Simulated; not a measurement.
## Molecular dynamics, with input and output: CH$_{7}$AlOSe (part 1 of 3)

CH$_{7}$AlOSe, computed with RKS B3LYP/def2-SVP.

It belongs to a series of runs on one base structure; here: dynamics from the highest image of the converged band. Figures and captions count atoms from 1; the log counts them from 0 in places.

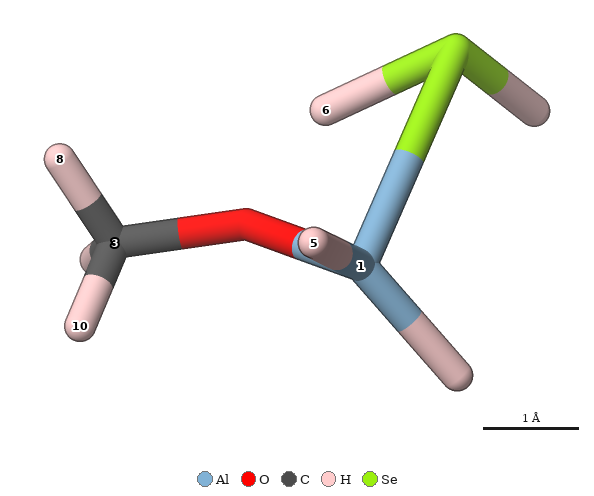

Fig. 1: The starting structure (stick view, seen at a tilt; atoms are numbered from 1 in the order of the input). Sticks mark near contacts. Bond lengths as drawn: Al–H 1.58 to 1.59 Å, Al–O 1.81 Å, Al–Se 2.65 Å, C–H 1.10 to 1.11 Å, C–O 1.41 Å and H–Se 1.48 to 1.62 Å.

### Input
```yaml
crystal:
  periodic: [false, false, false]
  atoms:
    - { symbol: Al, position_ang: [-0.855377, -0.121716, 1.12293] }
    - { symbol: O, position_ang: [0.166795, -0.207311, -0.371325] }
    - { symbol: C, position_ang: [-0.05144, -0.46239, -1.740735] }
    - { symbol: H, position_ang: [-0.696782, -1.343823, 2.117012] }
    - { symbol: H, position_ang: [-2.208818, 0.685168, 0.940586] }
    - { symbol: H, position_ang: [1.000883, 0.816728, 0.289321] }
    - { symbol: Se, position_ang: [1.049842, 1.623852, 1.692739] }
    - { symbol: H, position_ang: [-0.1462, 0.478187, -2.313329] }
    - { symbol: H, position_ang: [0.78956, -1.040226, -2.161055] }
    - { symbol: H, position_ang: [-0.97584, -1.046264, -1.898668] }
    - { symbol: H, position_ang: [1.927275, 0.6178, 2.322529] }
basis:
  gaussian: { orbitals: def2-SVP }
hamiltonian:
  xc: b3lyp
md:
  timestep: 0.5
  n_steps: 200
  ensemble: nve
  temperature: 300.0
  initial_velocities: maxwell_boltzmann
  seed: 10728
```

Run on 2 threads of AMD EPYC (Zen 5), 16 GiB of memory available, shared host.

Command:
```bash
dft run input.yaml --threads 2 --pin off --max-ram 3072MiB --backend cpu --events-out ev --progress --plain --runs-dir out
```

### What the program printed
```
Engine: dft, x86_64-unknown-linux-gnu
Functional definition: B3LYP
  parameter a0 = 0.2
  parameter ax = 0.72
  parameter ac = 0.81
  exchange = (1 - a0 - ax)*slater_x + ax*b88_x + a0*exact_x
  correlation = (1 - ac)*vwn_rpa_c + ac*lyp_c
1192 factors; integrals over basis functions are off by at most 2.8e-4 eV
mean field evaluation 1: about -75129.5223 eV, gradient 4.9e1 eV
mean field evaluation 2: about -75116.6265 eV, gradient 9.4e1 eV
mean field evaluation 4: about -75134.5213 eV, gradient 4.7e0 eV
mean field evaluation 8: about -75134.5844 eV, gradient 2.9e-2 eV
mean field -75134.58443621 eV, -2761.1450499802 hartree, gradient 7.6e-5 eV, S^2 0.000000; 0 other end points of the search recorded, 0 dependent functions left out
the calculation of the forces begins
reference -75134.58470283 eV, -2761.1450597782 hartree; 34, 34 occupied and 79, 79 virtual orbitals, 1192 factors
md step     0: t =     0.00 fs  T =   300.0 K  F+E_penalty+E_count = -75134.58443621 eV  E_kin = 0.349002 eV  conserved = -75134.23543421 eV  (24 SCF iters)
these checks for a lower state are left out or cut short: starts, cluster_reference, orbital_swaps, neighbouring_geometries, increment
1192 factors; integrals over basis functions are off by at most 2.8e-4 eV
mean field evaluation 16: about -75134.5628 eV, gradient 2.3e-3 eV
mean field -75134.57993142 eV, -2761.1448844323 hartree, gradient 8.5e-6 eV, S^2 0.000000; 0 other end points of the search recorded, 0 dependent functions left out
the calculation of the forces begins
reference -75134.58019819 eV, -2761.1448942361 hartree; 34, 34 occupied and 79, 79 virtual orbitals, 1192 factors
md step     1: t =     0.50 fs  T =   296.2 K  F+E_penalty+E_count = -75134.57993142 eV  E_kin = 0.344567 eV  conserved = -75134.23536407 eV  (29 SCF iters)
[... from here on the SCF iterations and repeated set-up lines of each step are left out, up to the last step ...]
md step     2: t =     1.00 fs  T =   285.4 K  F+E_penalty+E_count = -75134.56729290 eV  E_kin = 0.332067 eV  conserved = -75134.23522602 eV  (28 SCF iters)
md step     3: t =     1.50 fs  T =   269.5 K  F+E_penalty+E_count = -75134.54861927 eV  E_kin = 0.313565 eV  conserved = -75134.23505384 eV  (29 SCF iters)
md step     4: t =     2.00 fs  T =   250.7 K  F+E_penalty+E_count = -75134.52658514 eV  E_kin = 0.291705 eV  conserved = -75134.23488003 eV  (29 SCF iters)
md step     5: t =     2.50 fs  T =   231.4 K  F+E_penalty+E_count = -75134.50392709 eV  E_kin = 0.269197 eV  conserved = -75134.23473058 eV  (26 SCF iters)
md step     6: t =     3.00 fs  T =   213.5 K  F+E_penalty+E_count = -75134.48302013 eV  E_kin = 0.248397 eV  conserved = -75134.23462296 eV  (25 SCF iters)
md step     7: t =     3.50 fs  T =   198.6 K  F+E_penalty+E_count = -75134.46558384 eV  E_kin = 0.231017 eV  conserved = -75134.23456661 eV  (26 SCF iters)
md step     8: t =     4.00 fs  T =   187.4 K  F+E_penalty+E_count = -75134.45252594 eV  E_kin = 0.217963 eV  conserved = -75134.23456279 eV  (24 SCF iters)
md step     9: t =     4.50 fs  T =   179.9 K  F+E_penalty+E_count = -75134.44391918 eV  E_kin = 0.209313 eV  conserved = -75134.23460575 eV  (24 SCF iters)
md step    10: t =     5.00 fs  T =   175.7 K  F+E_penalty+E_count = -75134.43909416 eV  E_kin = 0.204410 eV  conserved = -75134.23468405 eV  (26 SCF iters)
md step    11: t =     5.50 fs  T =   173.7 K  F+E_penalty+E_count = -75134.43682501 eV  E_kin = 0.202042 eV  conserved = -75134.23478274 eV  (25 SCF iters)
md step    12: t =     6.00 fs  T =   172.5 K  F+E_penalty+E_count = -75134.43557645 eV  E_kin = 0.200692 eV  conserved = -75134.23488493 eV  (25 SCF iters)
md step    13: t =     6.50 fs  T =   170.9 K  F+E_penalty+E_count = -75134.43377900 eV  E_kin = 0.198805 eV  conserved = -75134.23497407 eV  (25 SCF iters)
md step    14: t =     7.00 fs  T =   167.7 K  F+E_penalty+E_count = -75134.43009804 eV  E_kin = 0.195063 eV  conserved = -75134.23503527 eV  (26 SCF iters)
md step    15: t =     7.50 fs  T =   162.1 K  F+E_penalty+E_count = -75134.42367209 eV  E_kin = 0.188616 eV  conserved = -75134.23505605 eV  (26 SCF iters)
md step    16: t =     8.00 fs  T =   154.1 K  F+E_penalty+E_count = -75134.41430322 eV  E_kin = 0.179276 eV  conserved = -75134.23502757 eV  (26 SCF iters)
md step    17: t =     8.50 fs  T =   144.1 K  F+E_penalty+E_count = -75134.40257765 eV  E_kin = 0.167629 eV  conserved = -75134.23494838 eV  (25 SCF iters)
md step    18: t =     9.00 fs  T =   133.3 K  F+E_penalty+E_count = -75134.38986738 eV  E_kin = 0.155039 eV  conserved = -75134.23482856 eV  (24 SCF iters)
md step    19: t =     9.50 fs  T =   123.3 K  F+E_penalty+E_count = -75134.37814551 eV  E_kin = 0.143451 eV  conserved = -75134.23469411 eV  (26 SCF iters)
md step    20: t =    10.00 fs  T =   116.0 K  F+E_penalty+E_count = -75134.36956458 eV  E_kin = 0.134980 eV  conserved = -75134.23458445 eV  (26 SCF iters)
md step    21: t =    10.50 fs  T =   112.9 K  F+E_penalty+E_count = -75134.36584868 eV  E_kin = 0.131309 eV  conserved = -75134.23453922 eV  (23 SCF iters)
md step    22: t =    11.00 fs  T =   114.4 K  F+E_penalty+E_count = -75134.36769543 eV  E_kin = 0.133115 eV  conserved = -75134.23458014 eV  (23 SCF iters)
md step    23: t =    11.50 fs  T =   120.1 K  F+E_penalty+E_count = -75134.37445709 eV  E_kin = 0.139759 eV  conserved = -75134.23469795 eV  (24 SCF iters)
md step    24: t =    12.00 fs  T =   128.4 K  F+E_penalty+E_count = -75134.38428493 eV  E_kin = 0.149430 eV  conserved = -75134.23485515 eV  (25 SCF iters)
md step    25: t =    12.50 fs  T =   137.3 K  F+E_penalty+E_count = -75134.39469588 eV  E_kin = 0.159693 eV  conserved = -75134.23500334 eV  (25 SCF iters)
md step    26: t =    13.00 fs  T =   144.6 K  F+E_penalty+E_count = -75134.40331059 eV  E_kin = 0.168207 eV  conserved = -75134.23510326 eV  (26 SCF iters)
md step    27: t =    13.50 fs  T =   149.0 K  F+E_penalty+E_count = -75134.40846118 eV  E_kin = 0.173324 eV  conserved = -75134.23513756 eV  (26 SCF iters)
md step    28: t =    14.00 fs  T =   149.9 K  F+E_penalty+E_count = -75134.40947749 eV  E_kin = 0.174366 eV  conserved = -75134.23511112 eV  (26 SCF iters)
md step    29: t =    14.50 fs  T =   147.5 K  F+E_penalty+E_count = -75134.40663962 eV  E_kin = 0.171598 eV  conserved = -75134.23504204 eV  (25 SCF iters)
md step    30: t =    15.00 fs  T =   142.7 K  F+E_penalty+E_count = -75134.40091577 eV  E_kin = 0.165964 eV  conserved = -75134.23495215 eV  (26 SCF iters)
md step    31: t =    15.50 fs  T =   136.5 K  F+E_penalty+E_count = -75134.39363569 eV  E_kin = 0.158777 eV  conserved = -75134.23485914 eV  (26 SCF iters)
md step    32: t =    16.00 fs  T =   130.2 K  F+E_penalty+E_count = -75134.38621717 eV  E_kin = 0.151444 eV  conserved = -75134.23477344 eV  (26 SCF iters)
md step    33: t =    16.50 fs  T =   124.9 K  F+E_penalty+E_count = -75134.37999505 eV  E_kin = 0.145295 eV  conserved = -75134.23469994 eV  (26 SCF iters)
md step    34: t =    17.00 fs  T =   121.6 K  F+E_penalty+E_count = -75134.37613711 eV  E_kin = 0.141497 eV  conserved = -75134.23464007 eV  (26 SCF iters)
md step    35: t =    17.50 fs  T =   121.2 K  F+E_penalty+E_count = -75134.37560100 eV  E_kin = 0.141004 eV  conserved = -75134.23459736 eV  (26 SCF iters)
md step    36: t =    18.00 fs  T =   124.2 K  F+E_penalty+E_count = -75134.37906920 eV  E_kin = 0.144490 eV  conserved = -75134.23457919 eV  (26 SCF iters)
md step    37: t =    18.50 fs  T =   130.9 K  F+E_penalty+E_count = -75134.38683043 eV  E_kin = 0.152234 eV  conserved = -75134.23459618 eV  (25 SCF iters)
md step    38: t =    19.00 fs  T =   140.9 K  F+E_penalty+E_count = -75134.39861721 eV  E_kin = 0.163960 eV  conserved = -75134.23465729 eV  (26 SCF iters)
md step    39: t =    19.50 fs  T =   153.6 K  F+E_penalty+E_count = -75134.41346574 eV  E_kin = 0.178699 eV  conserved = -75134.23476668 eV  (25 SCF iters)
md step    40: t =    20.00 fs  T =   167.4 K  F+E_penalty+E_count = -75134.42967888 eV  E_kin = 0.194764 eV  conserved = -75134.23491465 eV  (26 SCF iters)
md step    41: t =    20.50 fs  T =   180.4 K  F+E_penalty+E_count = -75134.44498687 eV  E_kin = 0.209909 eV  conserved = -75134.23507750 eV  (26 SCF iters)
md step    42: t =    21.00 fs  T =   190.6 K  F+E_penalty+E_count = -75134.45692828 eV  E_kin = 0.221709 eV  conserved = -75134.23521934 eV  (25 SCF iters)
md step    43: t =    21.50 fs  T =   196.1 K  F+E_penalty+E_count = -75134.46340988 eV  E_kin = 0.228110 eV  conserved = -75134.23530030 eV  (26 SCF iters)
md step    44: t =    22.00 fs  T =   196.0 K  F+E_penalty+E_count = -75134.46331791 eV  E_kin = 0.228029 eV  conserved = -75134.23528876 eV  (26 SCF iters)
md step    45: t =    22.50 fs  T =   190.7 K  F+E_penalty+E_count = -75134.45699492 eV  E_kin = 0.221821 eV  conserved = -75134.23517351 eV  (25 SCF iters)
md step    46: t =    23.00 fs  T =   181.7 K  F+E_penalty+E_count = -75134.44638435 eV  E_kin = 0.211410 eV  conserved = -75134.23497396 eV  (29 SCF iters)
md step    47: t =    23.50 fs  T =   171.9 K  F+E_penalty+E_count = -75134.43469861 eV  E_kin = 0.199956 eV  conserved = -75134.23474216 eV  (29 SCF iters)
md step    48: t =    24.00 fs  T =   164.2 K  F+E_penalty+E_count = -75134.42560694 eV  E_kin = 0.191059 eV  conserved = -75134.23454772 eV  (29 SCF iters)
md step    49: t =    24.50 fs  T =   161.4 K  F+E_penalty+E_count = -75134.42215978 eV  E_kin = 0.187706 eV  conserved = -75134.23445374 eV  (29 SCF iters)
md step    50: t =    25.00 fs  T =   164.5 K  F+E_penalty+E_count = -75134.42582640 eV  E_kin = 0.191336 eV  conserved = -75134.23449030 eV  (29 SCF iters)
md step    51: t =    25.50 fs  T =   173.1 K  F+E_penalty+E_count = -75134.43603536 eV  E_kin = 0.201393 eV  conserved = -75134.23464205 eV  (28 SCF iters)
md step    52: t =    26.00 fs  T =   185.3 K  F+E_penalty+E_count = -75134.45039943 eV  E_kin = 0.215541 eV  conserved = -75134.23485796 eV  (29 SCF iters)
md step    53: t =    26.50 fs  T =   198.1 K  F+E_penalty+E_count = -75134.46549624 eV  E_kin = 0.230423 eV  conserved = -75134.23507346 eV  (29 SCF iters)
md step    54: t =    27.00 fs  T =   208.6 K  F+E_penalty+E_count = -75134.47786552 eV  E_kin = 0.242632 eV  conserved = -75134.23523374 eV  (29 SCF iters)
md step    55: t =    27.50 fs  T =   214.5 K  F+E_penalty+E_count = -75134.48486799 eV  E_kin = 0.249559 eV  conserved = -75134.23530855 eV  (29 SCF iters)
md step    56: t =    28.00 fs  T =   214.8 K  F+E_penalty+E_count = -75134.48518838 eV  E_kin = 0.249896 eV  conserved = -75134.23529210 eV  (25 SCF iters)
md step    57: t =    28.50 fs  T =   209.5 K  F+E_penalty+E_count = -75134.47895093 eV  E_kin = 0.243752 eV  conserved = -75134.23519864 eV  (29 SCF iters)
md step    58: t =    29.00 fs  T =   199.8 K  F+E_penalty+E_count = -75134.46751715 eV  E_kin = 0.232463 eV  conserved = -75134.23505417 eV  (29 SCF iters)
md step    59: t =    29.50 fs  T =   187.6 K  F+E_penalty+E_count = -75134.45308146 eV  E_kin = 0.218190 eV  conserved = -75134.23489098 eV  (28 SCF iters)
md step    60: t =    30.00 fs  T =   174.9 K  F+E_penalty+E_count = -75134.43816861 eV  E_kin = 0.203428 eV  conserved = -75134.23474028 eV  (29 SCF iters)
md step    61: t =    30.50 fs  T =   163.8 K  F+E_penalty+E_count = -75134.42513565 eV  E_kin = 0.190508 eV  conserved = -75134.23462718 eV  (29 SCF iters)
md step    62: t =    31.00 fs  T =   155.8 K  F+E_penalty+E_count = -75134.41576493 eV  E_kin = 0.181197 eV  conserved = -75134.23456764 eV  (24 SCF iters)
md step    63: t =    31.50 fs  T =   151.7 K  F+E_penalty+E_count = -75134.41101055 eV  E_kin = 0.176446 eV  conserved = -75134.23456420 eV  (24 SCF iters)
md step    64: t =    32.00 fs  T =   151.6 K  F+E_penalty+E_count = -75134.41093469 eV  E_kin = 0.176324 eV  conserved = -75134.23461110 eV  (24 SCF iters)
md step    65: t =    32.50 fs  T =   154.8 K  F+E_penalty+E_count = -75134.41479971 eV  E_kin = 0.180104 eV  conserved = -75134.23469573 eV  (23 SCF iters)
md step    66: t =    33.00 fs  T =   160.3 K  F+E_penalty+E_count = -75134.42126771 eV  E_kin = 0.186464 eV  conserved = -75134.23480329 eV  (29 SCF iters)
md step    67: t =    33.50 fs  T =   166.5 K  F+E_penalty+E_count = -75134.42864152 eV  E_kin = 0.193722 eV  conserved = -75134.23491934 eV  (29 SCF iters)
md step    68: t =    34.00 fs  T =   172.0 K  F+E_penalty+E_count = -75134.43510794 eV  E_kin = 0.200079 eV  conserved = -75134.23502922 eV  (28 SCF iters)
md step    69: t =    34.50 fs  T =   175.2 K  F+E_penalty+E_count = -75134.43897994 eV  E_kin = 0.203862 eV  conserved = -75134.23511771 eV  (29 SCF iters)
md step    70: t =    35.00 fs  T =   175.2 K  F+E_penalty+E_count = -75134.43894898 eV  E_kin = 0.203781 eV  conserved = -75134.23516754 eV  (29 SCF iters)
md step    71: t =    35.50 fs  T =   171.2 K  F+E_penalty+E_count = -75134.43435438 eV  E_kin = 0.199192 eV  conserved = -75134.23516209 eV  (29 SCF iters)
md step    72: t =    36.00 fs  T =   163.6 K  F+E_penalty+E_count = -75134.42543051 eV  E_kin = 0.190340 eV  conserved = -75134.23509100 eV  (28 SCF iters)
md step    73: t =    36.50 fs  T =   153.4 K  F+E_penalty+E_count = -75134.41344211 eV  E_kin = 0.178483 eV  conserved = -75134.23495877 eV  (29 SCF iters)
md step    74: t =    37.00 fs  T =   142.5 K  F+E_penalty+E_count = -75134.40058536 eV  E_kin = 0.165795 eV  conserved = -75134.23479069 eV  (29 SCF iters)
md step    75: t =    37.50 fs  T =   133.2 K  F+E_penalty+E_count = -75134.38957366 eV  E_kin = 0.154943 eV  conserved = -75134.23463079 eV  (26 SCF iters)
md step    76: t =    38.00 fs  T =   127.6 K  F+E_penalty+E_count = -75134.38295255 eV  E_kin = 0.148425 eV  conserved = -75134.23452765 eV  (29 SCF iters)
md step    77: t =    38.50 fs  T =   127.1 K  F+E_penalty+E_count = -75134.38235923 eV  E_kin = 0.147846 eV  conserved = -75134.23451352 eV  (29 SCF iters)
md step    78: t =    39.00 fs  T =   131.9 K  F+E_penalty+E_count = -75134.38803661 eV  E_kin = 0.153448 eV  conserved = -75134.23458849 eV  (29 SCF iters)
md step    79: t =    39.50 fs  T =   141.1 K  F+E_penalty+E_count = -75134.39883223 eV  E_kin = 0.164111 eV  conserved = -75134.23472076 eV  (29 SCF iters)
md step    80: t =    40.00 fs  T =   152.8 K  F+E_penalty+E_count = -75134.41267469 eV  E_kin = 0.177811 eV  conserved = -75134.23486356 eV  (29 SCF iters)
md step    81: t =    40.50 fs  T =   165.3 K  F+E_penalty+E_count = -75134.42728051 eV  E_kin = 0.192303 eV  conserved = -75134.23497747 eV  (29 SCF iters)
md step    82: t =    41.00 fs  T =   176.8 K  F+E_penalty+E_count = -75134.44076417 eV  E_kin = 0.205720 eV  conserved = -75134.23504422 eV  (29 SCF iters)
md step    83: t =    41.50 fs  T =   186.4 K  F+E_penalty+E_count = -75134.45194156 eV  E_kin = 0.216875 eV  conserved = -75134.23506648 eV  (29 SCF iters)
md step    84: t =    42.00 fs  T =   193.6 K  F+E_penalty+E_count = -75134.46031875 eV  E_kin = 0.225260 eV  conserved = -75134.23505841 eV  (29 SCF iters)
md step    85: t =    42.50 fs  T =   198.5 K  F+E_penalty+E_count = -75134.46590134 eV  E_kin = 0.230868 eV  conserved = -75134.23503366 eV  (29 SCF iters)
md step    86: t =    43.00 fs  T =   201.1 K  F+E_penalty+E_count = -75134.46899051 eV  E_kin = 0.233990 eV  conserved = -75134.23500045 eV  (29 SCF iters)
md step    87: t =    43.50 fs  T =   202.1 K  F+E_penalty+E_count = -75134.47005775 eV  E_kin = 0.235097 eV  conserved = -75134.23496071 eV  (29 SCF iters)
```

Timing: the B3LYP/def2-SVP dynamics run behind this (11 atoms in its input) took 3.8 min of wall time on 2 threads of AMD EPYC 9R45 (Zen 5). The machine was shared, so the time is rough. The program was a development build.
